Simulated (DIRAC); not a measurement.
# ClF (chlorine monofluoride) at PBE/dyall-v3z (X2C-SO, uncontracted yes)

We compute a point of an energy scan of ClF (chlorine monofluoride). 

Program for the calculation: DIRAC 26.1 (patched).

17 further runs of the same task are left out: 17 set aside as unsound or not needed.

### 1 The molecule

ClF has 2 atoms, charge 0, and is taken as a singlet. SMILES: `FCl`.

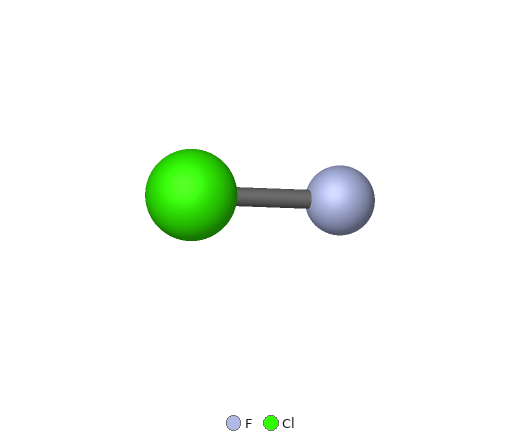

The structure, seen from a chosen angle (fluorine light blue, chlorine green).

### 2 A point of an energy scan at PBE/dyall-v3z (X2C-SO, uncontracted yes)

The input, ClF.xyz:

```xyz
2
geometry
F       0.00000000      0.00000000      0.00000000
Cl      0.00000000      0.00000000      1.67107986
```

The input, dft.inp:

```
! ClF
**DIRAC
.WAVE FUNCTION
**HAMILTONIAN
.X2C
.DFT
PBE
**INTEGRALS
*READIN
.UNCONTRACT
**GRID
.ULTRAFINE
**WAVE FUNCTION
.SCF
**MOLECULE
*BASIS
.DEFAULT
dyall.v3z
*END OF
```

Command:

```
pam --inp=dft.inp --mol=ClF.xyz --noarch --mw=163 --aw=368
```

Output:

```text
SCF - CYCLE
                                   -----------

* Convergence on norm of error vector (gradient).
  Desired convergence:1.000D-07
  Allowed convergence:1.000D-06

* ERGVAL - convergence in total energy
* FCKVAL - convergence in maximum change in total Fock matrix
* EVCVAL - convergence in error vector (gradient)
--------------------------------------------------------------------------------------------------------------------------------
           Energy               ERGVAL    FCKVAL    EVCVAL      Conv.acc    CPU          Integrals
--------------------------------------------------------------------------------------------------------------------------------
It.    1    -276.0320523861      0.00D+00  0.00D+00  0.00D+00               0.02162099s   Atom. scrpot
It.    2    -561.1637303494      2.85D+02 -2.16D+01  3.63D+00               0.48200000s   LL
It.    3    -560.8354343757     -3.28D-01 -1.04D+00  1.52D+00   DIIS   2    0.35800000s   LL
It.    4    -560.2255223362     -6.10D-01  1.97D+00  2.45D+00   DIIS   3    0.35900000s   LL
It.    5    -561.2607658361      1.04D+00 -1.09D+00  2.70D-01   DIIS   4    0.35800000s   LL
It.    6    -561.2766668156      1.59D-02 -1.58D-01  7.42D-02   DIIS   5    0.35700000s   LL
It.    7    -561.2779328515      1.27D-03 -3.20D-02  1.58D-02   DIIS   6    0.35600000s   LL
It.    8    -561.2779773015      4.44D-05  6.14D-03  2.49D-03   DIIS   7    0.35500000s   LL
It.    9    -561.2779787428      1.44D-06 -2.38D-04  6.86D-04   DIIS   8    0.35400000s   LL
It.   10    -561.2779788319      8.91D-08 -1.84D-04  1.48D-04   DIIS   9    0.35300000s   LL
It.   11    -561.2779788347      2.78D-09  4.32D-05  2.66D-05   DIIS   9    0.34900000s   LL
It.   12    -561.2779788348      1.53D-10 -9.65D-06  3.65D-06   DIIS   9    0.34300000s   LL
It.   13    -561.2779788348     -6.37D-12  1.77D-06  3.99D-07   DIIS   9    0.34000000s   LL
It.   14    -561.2779788348     -1.22D-11  1.69D-07  2.11D-08   DIIS   9    0.32800000s   LL
--------------------------------------------------------------------------------------------------------------------------------
* Convergence after   14 iterations.
      No 2-ints    :    0.02100000s
      LL           :    0.36092308s

                                   TOTAL ENERGY
                                   ------------

   Charge of molecule : 0

   Electronic energy                        :    -609.72815476669894

   Other contributions to the total energy
   Nuclear repulsion energy                 :      48.45017593188634

   Sum of all contributions to the energy
   Total energy                             :    -561.27797883481264

                                   Eigenvalues
                                   -----------

* Block   1 in E1 :  Omega =  1/2
  * Closed shell, f = 1.0000
   -101.0913706113  ( 2)       -24.3319596957  ( 2)        -9.3144714401  ( 2)        -7.1127734339  ( 2)        -7.0565480289  ( 2)
     -1.1358892297  ( 2)        -0.7739941599  ( 2)        -0.4943113508  ( 2)        -0.4216257196  ( 2)        -0.2928701404  ( 2)
  * Virtual eigenvalues, f = 0.0000
     -0.1766398357  ( 2)         0.1821676410  ( 2)         0.1922484493  ( 2)         0.2091933402  ( 2)         0.2917423581  ( 2)
      0.2930299477  ( 2)         0.4443359080  ( 2)         0.5482019384  ( 2)         0.8066963262  ( 2)         1.3391547736  ( 2)
      1.4337186961  ( 2)         1.5277202680  ( 2)         1.5967983215  ( 2)         1.6962311106  ( 2)         1.6988894495  ( 2)
      1.7466214982  ( 2)         1.7884320014  ( 2)         2.2312467751  ( 2)         2.5674563783  ( 2)         3.0195580624  ( 2)
      3.6221691193  ( 2)         5.1705168170  ( 2)         5.2014543577  ( 2)         5.3839523155  ( 2)         5.4586306132  ( 2)
      6.6467021478  ( 2)         6.8201679287  ( 2)         7.6771239179  ( 2)         8.1735078818  ( 2)         8.8190348289  ( 2)
     11.3995585674  ( 2)        15.7233154297  ( 2)        15.7800568987  ( 2)        17.4337146157  ( 2)        17.6177567057  ( 2)
     26.7278065980  ( 2)        35.3018714068  ( 2)        47.8309415619  ( 2)        47.9267535433  ( 2)        50.8016934354  ( 2)
     51.0358396663  ( 2)        83.1834158496  ( 2)       100.6395555270  ( 2)       143.2927905264  ( 2)       143.9068738759  ( 2)
    159.0756743446  ( 2)       159.3902323524  ( 2)       235.7114836132  ( 2)       275.2980388561  ( 2)       415.8037409009  ( 2)
    418.1712480799  ( 2)       618.0868161361  ( 2)       658.2784133600  ( 2)       661.3670782037  ( 2)       747.8939555233  ( 2)
   1319.0272728367  ( 2)      1330.7659561754  ( 2)      1551.1782572489  ( 2)      2057.3332000036  ( 2)      3787.4670527267  ( 2)
   5047.1747242563  ( 2)      5149.7575315267  ( 2)      5727.8559074827  ( 2)      8959.8102779540  ( 2)     15805.6284070934  ( 2)
  20309.6354685399  ( 2)     43071.9086245930  ( 2)     44346.7181556510  ( 2)     96394.9525037964  ( 2)    127242.6379251463  ( 2)
 221461.5158345707  ( 2)    605397.3841850309  ( 2)

* Block   2 in E1 :  Omega =  3/2
  * Closed shell, f = 1.0000
     -7.0438722524  ( 2)        -0.4199764318  ( 2)        -0.2901458643  ( 2)
  * Virtual eigenvalues, f = 0.0000
      0.2101490742  ( 2)         0.2920936096  ( 2)         0.3695052484  ( 2)         0.4443999874  ( 2)         1.3432206381  ( 2)
      1.5288650906  ( 2)         1.6869872418  ( 2)         1.6990504761  ( 2)         1.7886594049  ( 2)         1.8067325808  ( 2)
      2.0669525425  ( 2)         2.5675346988  ( 2)         5.2047357487  ( 2)         5.3986893003  ( 2)         6.5735101005  ( 2)
      6.6468765132  ( 2)         7.9812548267  ( 2)         8.1742510717  ( 2)        15.7336634899  ( 2)        17.4794608226  ( 2)
     47.8775456132  ( 2)        50.9567136685  ( 2)       143.8510106426  ( 2)       159.3537483759  ( 2)       418.1255341914  ( 2)
    661.3409876217  ( 2)      1330.7318773674  ( 2)      5149.7378134692  ( 2)

* Block   3 in E1 :  Omega =  5/2
  * Virtual eigenvalues, f = 0.0000
      0.3695810273  ( 2)         1.6872447153  ( 2)         1.8068702188  ( 2)         1.9742678257  ( 2)         2.0670506453  ( 2)
      6.5737919976  ( 2)         6.5910674360  ( 2)         7.9827460641  ( 2)

* Block   4 in E1 :  Omega =  7/2
  * Virtual eigenvalues, f = 0.0000
      1.9743843622  ( 2)         6.5914829829  ( 2)

* Occupation in fermion symmetry E1
  * Inactive orbitals
      1/2  1/2  1/2  1/2  1/2  3/2  1/2  1/2  1/2  1/2  3/2  1/2  3/2
  * Virtual orbitals
      1/2  1/2  1/2  1/2  3/2  1/2  3/2  1/2  3/2  5/2  1/2  3/2  1/2  1/2  1/2  3/2  1/2  1/2
      3/2  1/2  3/2  5/2  1/2  1/2  3/2  1/2  1/2  3/2  3/2  5/2  5/2  7/2  3/2  5/2  1/2  1/2
      3/2  1/2  1/2  1/2  1/2  3/2  1/2  3/2  1/2  3/2  5/2  5/2  7/2  1/2  3/2  1/2  1/2  3/2
      5/2  1/2  3/2  1/2  1/2  1/2  3/2  1/2  1/2  3/2  1/2  1/2  1/2  1/2  3/2  1/2  1/2  3/2
      1/2  1/2  1/2  1/2  3/2  1/2  1/2  3/2  1/2  1/2  1/2  1/2  3/2  1/2  1/2  1/2  3/2  1/2
      1/2  1/2  3/2  1/2  1/2  1/2  1/2  1/2  3/2  1/2  1/2  1/2  1/2  1/2  1/2  1/2  1/2  1/2
      1/2  1/2

* Occupation of subblocks
                       E1 :   1/2  3/2  5/2  7/2
  closed shells (f=1.0000):   10    3    0    0
 virtual shells (f=0.0000):   72   28    8    2
tot.num. of pos.erg shells:   82   31    8    2

* HOMO - LUMO gap:

    E(LUMO) :    -0.17663984 au (symmetry E1 )
  - E(HOMO) :    -0.29014586 au (symmetry E1 )
  ------------------------------------------
    gap     :     0.11350603 au

 * Closing HDF5 checkpoint file
    - Checkpoint file contains all required data, can be used for restarts
    - Checkpoint file closed

*****************************************************
********** E N D   of   D I R A C  output  **********
*****************************************************

>>>> Total WALL time used in DIRAC: 5s
```

Wall time 5.1 s (1 thread of Arm Neoverse V2, shared host); peak memory 0.073 GiB.

### 3 Results

Level: PBE/dyall-v3z (X2C-SO, uncontracted yes).

```
     quantity          value
 total energy  -561.27798 Eh
  HOMO energy       -7.90 eV
  LUMO energy       -4.81 eV
HOMO–LUMO gap        3.09 eV
```
